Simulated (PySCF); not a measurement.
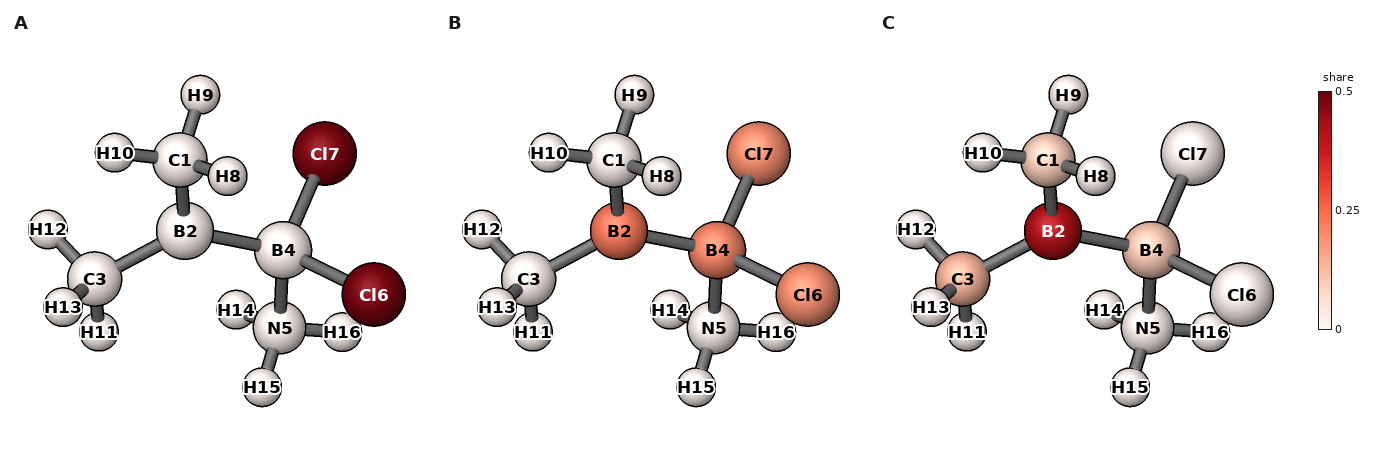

Each panel colours the atoms by their Löwdin share in one orbital (up to four of the largest shares; other atoms are shown as zero). The computed structure is the end point of a GFN2-xTB optimisation. No frequency run is at hand to confirm it as a minimum. Method: PBE0/def2-SVPD (PySCF 2.14.0).

### The panels show the HOMO−1, HOMO, LUMO, in some order. Which is which?

A: HOMO−1, −7.99 eV; Cl6 0.48, Cl7 0.47
B: HOMO, −7.16 eV; B2 0.22, B4 0.20, Cl7 0.19, Cl6 0.19
C: LUMO, −0.87 eV; B2 0.41, C3 0.13, B4 0.10, C1 0.09

The geometry is semi-empirical. Around B such bond lengths and angles can be off by a tenth of an ångström or more and by several degrees, and values that hang on the shape move with them.

Cost: the TDDFT PBE0/def2-SVPD run behind this (16 atoms in its input) took 75 s of wall time on one thread of Arm Neoverse N1, with a peak memory of 0.9 GiB. The host was shared with other jobs, which can slow a run.
